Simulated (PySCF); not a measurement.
**C3H3F5 (SMILES CC(F)(F)C(F)(F)F): density, localisation and related maps**

```xyz
11

C    -1.6528   -0.8998    0.3098
C    -0.5172   -0.0044   -0.0354
F    -0.6656    0.6042   -1.1815
F    -0.5095    1.0696    0.8619
C     0.8987   -0.6672    0.0313
F     1.1550   -1.1675    1.2347
F     1.0209   -1.7498   -0.8136
F     1.8891    0.2053   -0.2286
H    -1.3229   -1.5786    1.1777
H    -2.4073   -0.3564    0.8000
H    -2.0326   -1.4579   -0.5256
```

Geometry: GFN2-xTB, MD frame at 250 fs, 400 K.

Theory: PySCF 2.14.0, PBE0/pcSseg-1, SCF density, gas phase, non-relativistic.

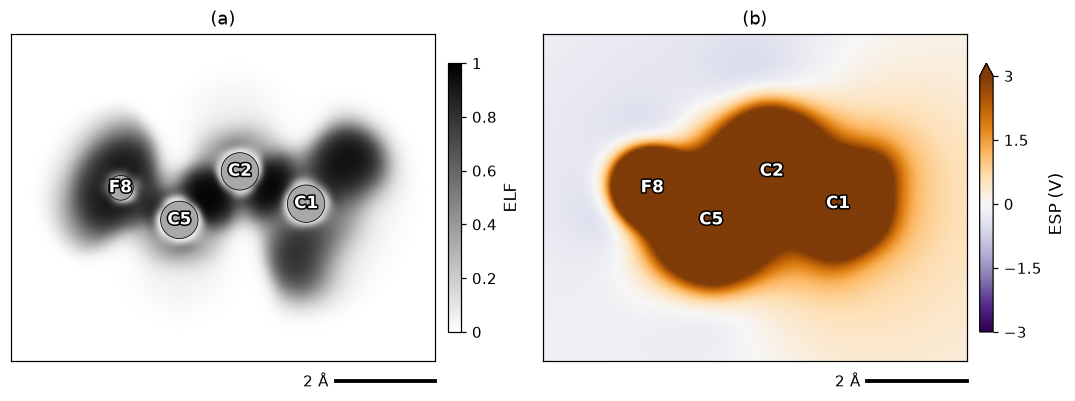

Figure 1. (a) electron localisation function; (b) molecular electrostatic potential on the plane of atoms C2, C5 and F8. Grey discs cover the atomic cores in the ELF map.

Read the bonding off the picture.

Atoms in the plane: C and F. C–C (1.49 Å): the ELF peaks at about 0.95 between the atoms; a shared electron pair. C–C (1.56 Å): the ELF peaks at about 1 between the atoms, as expected for localised, covalent bonding. The ELF also peaks beside F8, away from the bonds: lone-pair regions. In this plane, outside the dense part of the molecule, the potential is most negative (−0.5 V) near F3, which lies off the plane.

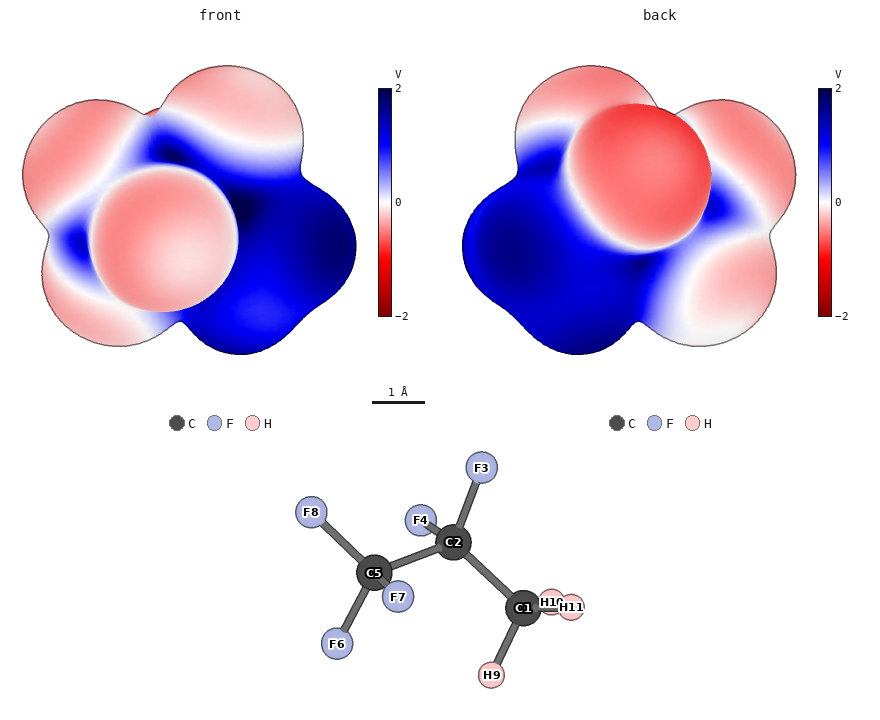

Figure 2. The molecular electrostatic potential painted on the density surface at 0.004 e/bohr³, seen from the front and from behind; the colour scale runs from red (negative) to blue (positive). The bare structure is drawn below in the same view.

Which sites attract a positive test charge, and which a negative one?

A positive charge is drawn to the negative regions and a negative charge to the positive ones. The most negative region (about −0.8 V) lies over F4, the most positive (about +1.9 V) over C2 and C5.

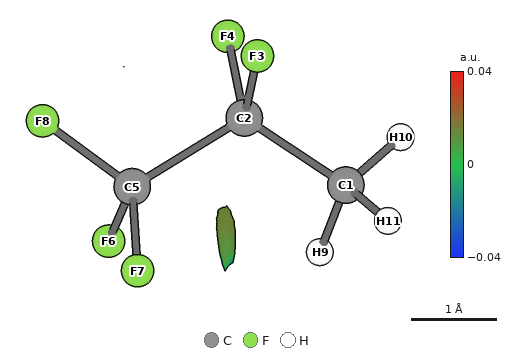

Figure 3. Non-covalent interaction (NCI) plot: the surface where the reduced density gradient is 0.6, for densities under 0.05 a.u., coloured by sign(λ₂)ρ; seen at a tilt.

What holds or crowds the atoms apart from the covalent bonds?

Near H9, F6 and C5: mostly steric crowding (olive to red).

Timing: the PBE0/pcSseg-1 NMR shielding run behind this (11 atoms in its input) needed 21 s of wall time on one thread of Intel Xeon at 2.8 GHz, with a peak memory of 0.71 GiB. The host was shared with other jobs.
